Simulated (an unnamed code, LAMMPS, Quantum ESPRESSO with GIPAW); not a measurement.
# NMR parameters of a model of borosilicate glass, Si6B8CaO25

Aim: build a small model, relax it by DFT, and compute the NMR parameters of every atom, sorted by its surroundings. The system is a borosilicate glass of 40 atoms, Si6B8CaO25. Measured values for like units in real glasses exist for 11B in B[3]; they stand at the end.

This is a report of a sequence of runs, with most program output left out.

## Step 1: A classical quench

A glass has no crystal structure to start from, so one is made by melting and cooling.

6 SiO2, 4 B2O3 and 1 CaO are placed at random in a cube, melted at 2200 K and cooled at 10 K/ps under a pair potential with partial charges, then annealed from 600 K and put through a short minimisation. The parameters are a working set for making starting structures, not a validated force field for this composition.

Contents of glass.data:

```
glass

40 atoms
4 atom types

0 8.1683 xlo xhi
0 8.1683 ylo yhi
0 8.1683 zlo zhi

Masses

1 28.085 # Si
2 10.810 # B
3 40.078 # Ca
4 15.999 # O

Atoms # charge

1 1 1.8900 4.3971 3.6894 0.7472
2 1 1.8900 6.9232 0.4570 4.0717
3 1 1.8900 4.3642 5.5496 0.7306
4 1 1.8900 0.9188 3.9838 7.2514
5 1 1.8900 0.3233 4.0772 2.2246
6 1 1.8900 3.2521 5.7544 4.7712
7 2 1.4175 1.2625 7.9001 1.0444
8 2 1.4175 0.6191 1.3053 3.6716
9 2 1.4175 6.3004 2.7174 6.0679
10 2 1.4175 3.4385 0.3472 3.8944
11 2 1.4175 7.6641 6.1368 7.7814
12 2 1.4175 1.8142 5.9913 2.2526
13 2 1.4175 5.0029 6.1430 7.2645
14 2 1.4175 7.5523 4.9604 5.1063
15 3 0.9450 7.2580 5.0496 3.2704
16 4 -0.9450 6.5858 1.4519 1.9914
17 4 -0.9450 3.9632 1.8102 7.7646
18 4 -0.9450 1.4497 5.4178 0.5925
19 4 -0.9450 4.1896 2.4477 3.9717
20 4 -0.9450 7.1594 0.7522 6.8793
21 4 -0.9450 0.9081 2.0958 2.0938
22 4 -0.9450 3.1738 1.7114 2.3011
23 4 -0.9450 4.4331 8.1296 5.7348
24 4 -0.9450 3.1353 3.5530 5.6343
[... 13 lines left out ...]
38 4 -0.9450 6.4651 7.2066 0.3729
39 4 -0.9450 4.8891 6.4307 4.6249
40 4 -0.9450 0.5183 2.9184 5.5068
```

Contents of in.glass:

```
units metal
atom_style charge
boundary p p p
read_data glass.data
pair_style hybrid/overlay coul/dsf 0.25 8.0 buck 7.0 pedone 4.0
pair_coeff * * coul/dsf
pair_coeff 1 1 pedone 0.0 1.0 1.0 20.0 # short-range wall
pair_coeff 1 2 buck 337.7 0.29 0.0 # Si-B
pair_coeff 1 2 pedone 0.0 1.0 1.0 20.0 # short-range wall
pair_coeff 1 3 pedone 0.0 1.0 1.0 20.0 # short-range wall
pair_coeff 1 4 buck 50306.1 0.161 46.2978 # Si-O
pair_coeff 1 4 pedone 0.0 1.0 1.0 0.3 # short-range wall
pair_coeff 2 2 buck 484.4 0.35 0.0 # B-B
pair_coeff 2 2 pedone 0.0 1.0 1.0 20.0 # short-range wall
pair_coeff 2 3 pedone 0.0 1.0 1.0 20.0 # short-range wall
pair_coeff 2 4 buck 206941.81 0.124 35.0018 # B-O
pair_coeff 2 4 pedone 0.0 1.0 1.0 0.3 # short-range wall
pair_coeff 3 3 pedone 0.0 1.0 1.0 20.0 # short-range wall
pair_coeff 3 4 buck 155667.7 0.178 42.2597 # Ca-O
pair_coeff 3 4 pedone 0.0 1.0 1.0 0.3 # short-range wall
pair_coeff 4 4 buck 9022.79 0.265 85.0921 # O-O
pair_coeff 4 4 pedone 0.0 1.0 1.0 30.0 # short-range wall
neigh_modify every 1 delay 0 check yes one 4000
minimize 1e-6 1e-6 300 3000
reset_timestep 0
timestep 0.001
velocity all create 2200 6076 mom yes rot yes
thermo_style custom step temp pe press vol density
thermo 5000
fix 1 all nvt temp 2200 2200 0.1
run 20000
unfix 1
timestep 0.002
thermo 7916
dump 1 all custom 19000 quench.dump id type xs ys zs
dump_modify 1 sort id
fix 2 all nvt temp 2200 300 0.1
run 95000
unfix 2
undump 1
thermo 2500
fix 3 all nvt temp 600 300 0.1
run 15000
unfix 3

minimize 1e-10 1e-8 2000 20000
write_dump all custom final.dump id type xs ys zs modify sort id
```

The run is started by

```sh
lmp -in in.glass -log none -nocite
```

## Step 2: Relaxation by DFT

Shieldings move by ppm for hundredths of an ångström, so the atoms must first be relaxed by DFT. Cell and atoms are free.

This step: DFT, PBE, plane waves, PAW, scalar-relativistic, relaxation; PAW set soft_1 (unnamed code).

Contents of input.yaml:

```yaml
crystal:
  lattice:
    - [8.1683, 0.0, 0.0]
    - [0.0, 8.1683, 0.0]
    - [0.0, 0.0, 8.1683]
  atoms:
    - { symbol: Si, position: [0.316236, 0.147441, 0.120773] }
    - { symbol: Si, position: [0.772714, 0.757106, 0.550266] }
    - { symbol: Si, position: [0.679362, 0.987967, 0.105423] }
    - { symbol: Si, position: [0.154259, 0.357567, 0.817491] }
    - { symbol: Si, position: [0.597649, 0.608515, 0.110025] }
    - { symbol: Si, position: [0.433274, 0.932954, 0.629789] }
    - { symbol: B, position: [0.902588, 0.049822, 0.369729] }
    - { symbol: B, position: [0.173243, 0.139784, 0.519381] }
[... 28 atom lines left out ...]
    - { symbol: O, position: [0.803844, 0.079437, 0.234304] }
    - { symbol: O, position: [0.020319, 0.81907, 0.975674] }
    - { symbol: O, position: [0.284575, 0.010237, 0.516756] }
    - { symbol: O, position: [0.957531, 0.378729, 0.85169] }
  symmetry: { detect: false }
kpoints:
  mp_grid: { grid: [2, 2, 2] }
scf:
  occupations: { method: fermi_dirac, width: 0.05 }
hamiltonian:
  xc: pbe
  pseudopotentials: { kind: paw, paw: { folder: soft_1 } }
output:
  forces: true
  stress: true
relax:
  f_tol: 0.04
  max_steps: 100
  escape_saddle: false
  cell: { stress_tol: 0.4, fix: [] }
```

The run is started by

```sh
dft run input.yaml --threads 4 --pin off --max-ram 14336MiB --backend cpu --events-out ev --progress --plain --runs-dir out
```

It took 3.9 min on 4 threads of Arm Neoverse V2, shared host; peak memory 2 GiB.

The steps of the relaxation (22 of 25):

| step | energy less that of the first step (eV) | largest force component (eV/Å) | pressure (GPa) | volume (Å³) |
| --- | --- | --- | --- | --- |
| 1 | 0.0000 | 2.8102 | -7.96 | 545.00 |
| 2 | -1.7436 | 1.3401 | -3.57 | 527.23 |
| 3 | -2.4574 | 0.9802 | 1.20 | 509.90 |
| 4 | -2.6703 | 0.7921 | 1.32 | 510.09 |
| 6 | -2.9395 | 0.3896 | -0.53 | 509.36 |
| 7 | -3.0403 | 0.2835 | -0.52 | 506.17 |
| 8 | -3.1046 | 0.2520 | -0.14 | 504.70 |
| 9 | -3.1869 | 0.4605 | -0.37 | 506.25 |
| 10 | -3.2491 | 0.2535 | 0.16 | 502.39 |
| 11 | -3.2876 | 0.1556 | 0.24 | 500.13 |
| 12 | -3.3033 | 0.2914 | -0.19 | 499.07 |
| 14 | -3.3238 | 0.2150 | 0.31 | 499.19 |
| 15 | -3.3266 | 0.2363 | 0.32 | 498.07 |
| 16 | -3.3304 | 0.0927 | 0.01 | 498.77 |
| 17 | -3.3307 | 0.1118 | -0.08 | 499.06 |
| 18 | -3.3324 | 0.0293 | -0.01 | 498.80 |
| 19* | -3.3601 | 0.0278 | 0.01 | 498.80 |
| 20 | -3.3690 | 0.0523 | -0.02 | 499.09 |
| 22 | -3.3737 | 0.0422 | -0.03 | 499.68 |
| 23 | -3.3743 | 0.0412 | -0.01 | 499.70 |
| 24 | -3.3750 | 0.0225 | 0.01 | 499.65 |
| 25* | -3.3803 | 0.0224 | 0.03 | 499.65 |

Relaxation steps marked * repeat the geometry before them on a plane-wave basis chosen anew for their cell, so energy and pressure can jump there. Other such steps can lie between the rows shown.

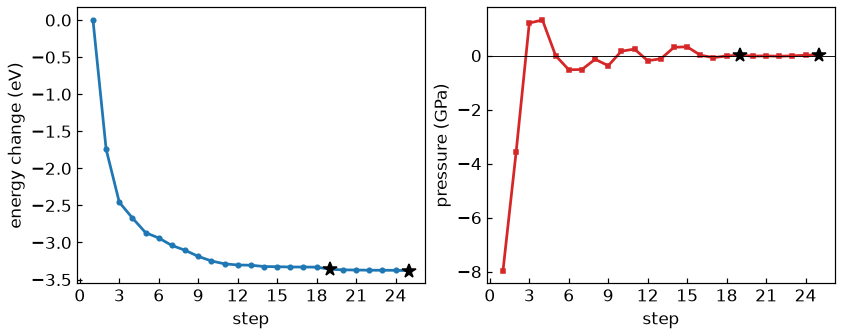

Energy and pressure along the relaxation. Stars mark steps on a basis chosen anew.

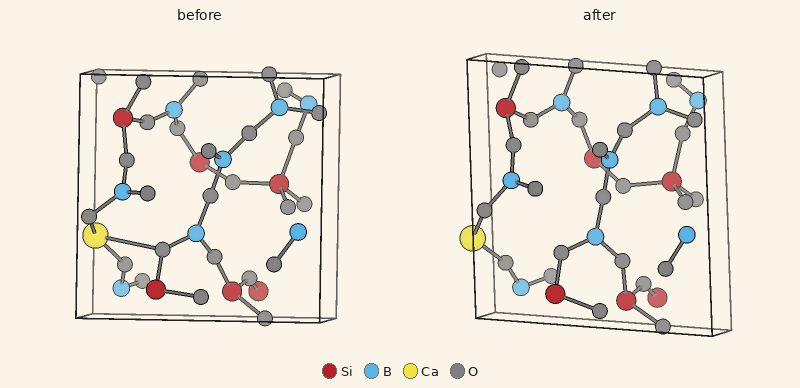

The structure before and after the relaxation, drawn at the same scale. Bonds to atoms that aren't drawn are left out.

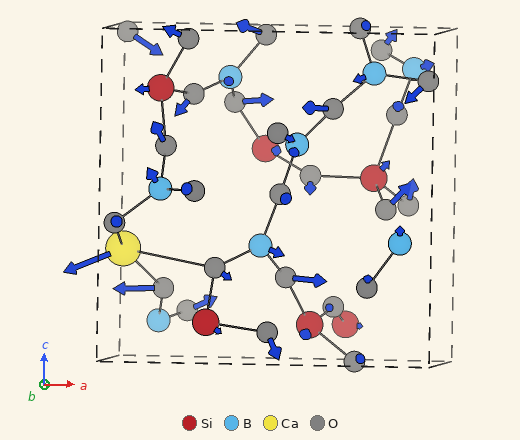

Displacements in the relaxation, exaggerated, measured against the changing cell; the longest in the cell stands for 0.72 Å. Bonds to atoms that aren't drawn are left out. Some periodic images of atoms are drawn too.

| cell as run | before | after | change |
| --- | --- | --- | --- |
| a (Å) | 8.168 | 7.935 | -2.9 % |
| b (Å) | 8.168 | 7.325 | -10.3 % |
| c (Å) | 8.168 | 8.657 | +6.0 % |
| α (°) | 90.00 | 89.13 | -1.0 % |
| β (°) | 90.00 | 96.29 | +7.0 % |
| γ (°) | 90.00 | 87.85 | -2.4 % |
| volume (Å³/atom) | 13.62 | 12.49 | -8.3 % |

The atoms that moved most (Å, as changes of fractional coordinates times the final cell):

```csv
atom,dx,dy,dz,length
Ca15,-0.652,0.149,-0.272,0.722
O18,-0.584,0.075,-0.022,0.589
O34,0.479,-0.211,-0.034,0.525
O32,-0.368,0.338,0.003,0.499
O38,0.389,0.157,-0.261,0.495
O36,-0.314,-0.356,0.133,0.493
O33,0.434,-0.137,0.041,0.457
O27,-0.122,-0.292,0.264,0.412
```

The relaxed structure:

```xyz
40
Lattice="7.9203 0.1447 -0.4550 0.1447 7.3230 0.0646 -0.4550 0.0646 8.6445" Properties=species:S:1:pos:R:3 pbc="T T T"
Si    2.5677    1.1447    0.8425
Si    6.0943    5.7188    4.5871
Si    5.5690    7.3373    0.6572
Si    0.6961    2.6608    7.0006
Si    4.7327    4.3613    0.5971
Si    3.4038    6.8230    5.2884
B     6.9810    0.5932    2.9174
B     1.0422    0.9503    4.6164
B     4.2413    2.1802    5.3386
B     3.7731    2.7304    2.7486
B     2.4145    4.8381    7.1751
B     1.0746    6.1167    0.9421
B     6.8737    6.5080    7.2955
B     5.7598    3.2527    7.1293
Ca   -0.3945    3.5197    2.6043
O     0.1379    1.3164    3.5882
O     4.0899    0.8929    0.3051
O     0.6063    5.2115    1.7745
O     4.0158    2.6896    4.0878
O     4.4521    5.9590    4.4025
O     6.0183    3.7191   -0.2321
O     2.6830    2.0855    2.2056
O     6.4232    5.8459    6.1944
O     1.4429    4.0635    6.5925
O     4.0013    0.8863    5.6988
O     5.2019    5.8224    1.1400
O     1.0484    1.6381    5.7856
O     1.2508    2.0390    8.3940
O     5.9932    7.3608    7.9561
O     6.8204    7.0773    3.9768
O     2.0164    7.0833    1.3222
O     4.6738    3.0521    6.3246
O     2.9517    5.9518    6.5921
O     4.6438    3.4424    1.9428
O     6.6553    4.4052    3.9332
O     2.8950    4.4513    8.4191
O     6.2743    0.8063    1.7583
O     0.2248    6.2211    8.2163
O     1.9183   -0.0651    4.3730
O     7.0148    2.9313    6.7190
```

## Step 3: Field gradients

Nuclei with spin above ½ feel the field gradient, which sets the width and offset of their lines. It is a ground-state property, so one SCF run gives it.

This step: DFT, PBE, plane waves, PAW, scalar-relativistic, field gradients; PAW set soft_1, on the relaxed atoms.

Contents of input.yaml:

```yaml
crystal:
  lattice:
    - [7.92029927, 0.14469365, -0.45498954]
    - [0.14469365, 7.32304541, 0.06455351]
    - [-0.45498954, 0.06455351, 8.64446228]
  atoms:
    - { symbol: Si, position: [0.32800265, 0.14882894, 0.11361311] }
    - { symbol: Si, position: [0.78809964, 0.76037143, 0.56644249] }
[... 32 atom lines left out ...]
    - { symbol: O, position: [0.85816514, 0.5802324, 0.49583635] }
    - { symbol: O, position: [0.41166353, 0.5909811, 0.99117903] }
    - { symbol: O, position: [0.80457728, 0.0920407, 0.24506188] }
    - { symbol: O, position: [0.06747837, 0.83983752, 0.94775328] }
    - { symbol: O, position: [0.27243408, -0.01885724, 0.52035783] }
    - { symbol: O, position: [0.92612218, 0.37472408, 0.82320801] }
  symmetry: { detect: false }
kpoints:
  mp_grid: { grid: [2, 2, 2] }
scf:
  occupations: { method: fixed }
hamiltonian:
  xc: pbe
  pseudopotentials: { kind: paw, frozen_core: stored, paw: { folder: soft_1 } }
output:
  forces: true
  stress: true
  efg: { quadrupole_moments_barn: { B: 0.04059, Ca: -0.0408, O: -0.02558 } }
  write_density: true
  write_potential: true
  elf: true
  volumetric_format: npy
```

Wall time 18 s (4 threads); peak memory 1.8 GiB; 72 s of CPU time.

The largest coupling is 7.6 MHz, on O19 (bridging B-O-B).

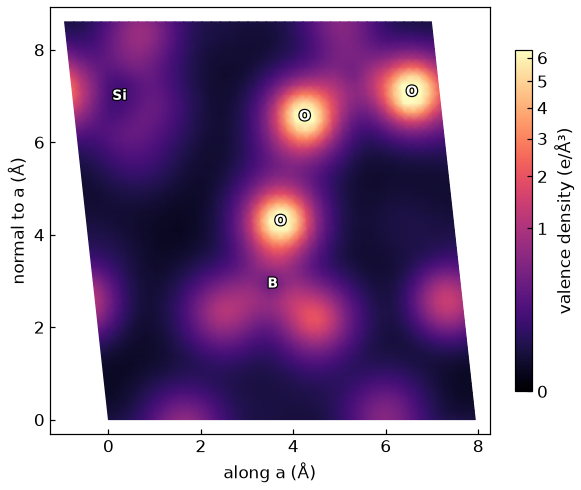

Valence density in the ac plane at fractional y = 0.375, with atoms of Si and B and O within 0.2 Å of it. It is the smooth field of the valence electrons, not physical close to the nuclei. The colour scale is stretched toward low values.

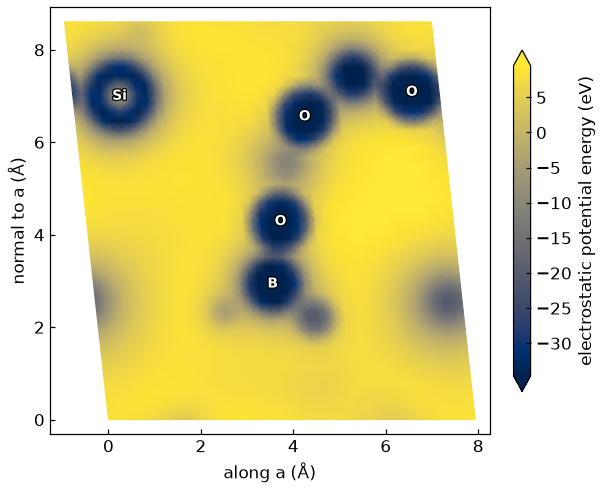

Electrostatic potential energy in the ac plane at fractional y = 0.375, with atoms of Si and B and O within 0.2 Å of it. With pseudopotentials it is smooth inside the atoms' cores, unlike the true potential.

## Step 4: The SCF step for GIPAW

The magnetic response is built on the occupied wave functions of its own program, converged tightly since errors pass straight into the currents. One k-point at (¼, ¼, ¼) stands for the zone, which converges faster than Γ at the same cost.

A patched development version of Quantum ESPRESSO. The PAW files were made with ld1.x from the pslibrary 1.0.0 recipes, with GIPAW reconstruction switched on.

Contents of scf.in:

```
&control
  calculation = 'scf'
  prefix = 'x'
  outdir = './tmp/'
  pseudo_dir = './'
/
&system
  ibrav = 0
  nat = 40
  ntyp = 4
  ecutwfc = 50
  ecutrho = 330
  nbnd = 104
  nosym = .true.
/
&electrons
  conv_thr = 1.0d-09
  mixing_beta = 0.7
  electron_maxstep = 100
/
ATOMIC_SPECIES
  Si 28.085 Si.pbe-n-kjpaw_psl.1.0.0-gipaw.UPF
  B 10.810 B.pbe-n-kjpaw_psl.1.0.0-gipaw.UPF
  Ca 40.078 Ca.pbe-spn-kjpaw_psl.1.0.0-gipaw.UPF
  O 15.999 O.pbe-n-kjpaw_psl.1.0.0-gipaw.UPF
CELL_PARAMETERS angstrom
  7.92029927 0.14469365 -0.45498954
  0.14469365 7.32304541 0.06455351
  -0.45498954 0.06455351 8.64446228
ATOMIC_POSITIONS crystal
  Si 0.32800265 0.14882894 0.11361311
  Si 0.78809964 0.76037143 0.56644249
  Si 0.69111959 0.98737175 0.10502343
  Si 0.12818407 0.35363713 0.81394343
  Si 0.59239708 0.58300178 0.09590317
  Si 0.44910222 0.91730035 0.62856095
  B 0.90240432 0.05977767 0.38453810
  B 0.16047229 0.12182037 0.54156932
[... 28 atom lines left out ...]
  O 0.80457728 0.09204070 0.24506188
  O 0.06747837 0.83983752 0.94775328
  O 0.27243408 -0.01885724 0.52035783
  O 0.92612218 0.37472408 0.82320801
K_POINTS crystal
  1
  0.25 0.25 0.25 1
```

The run is started by

```sh
mpirun -np 4 pw.x -in scf.in > scf.out
```

## Step 5: Magnetic response

Linear response to a magnetic field of long wavelength gives the induced current, and from it the shielding tensor of every atom at once.

Contents of nmr.in:

```
&inputgipaw
  job = 'nmr'
  prefix = 'x'
  tmp_dir = './tmp/'
  restart_mode = 'from_scratch'
  verbosity = 'low'
  q_gipaw = 0.01
  spline_ps = .true.
  conv_threshold = 1.0d-12
  use_nmr_macroscopic_shape = .false.
  pawproj(1) = .true.
  pawproj(2) = .true.
  pawproj(3) = .true.
  pawproj(4) = .true.
/
```

The run is started by

```sh
mpirun -np 4 gipaw.x -in nmr.in > nmr.out
```

This build of gipaw.x prints that it isn't audited and that its numbers are no references by themselves.

The f-sum rule, a check on cutoff and mesh, is missed by at most 0.033 electrons on its diagonal, or 8.2e-4 an atom. Its off-diagonal terms don't vanish on a single k-point.

(Continued in part 2 of 2.)

[Logs are printed without paths, hosts, clocks, repeated set-up lines and the standing remarks that a program may print on its own settings, such as how far it seeks lower states.]

[Hosts, paths, dates, database ids (printed as entryN), source tags and the programs' standing remarks are cut or masked in the printed files.]

[Where a shifted k mesh is named, it is that of the shielding runs; field gradients and relaxations by the unnamed code can have run on the unshifted mesh.]

[This study's Quantum ESPRESSO runs used a patched development version (8.0dev).]
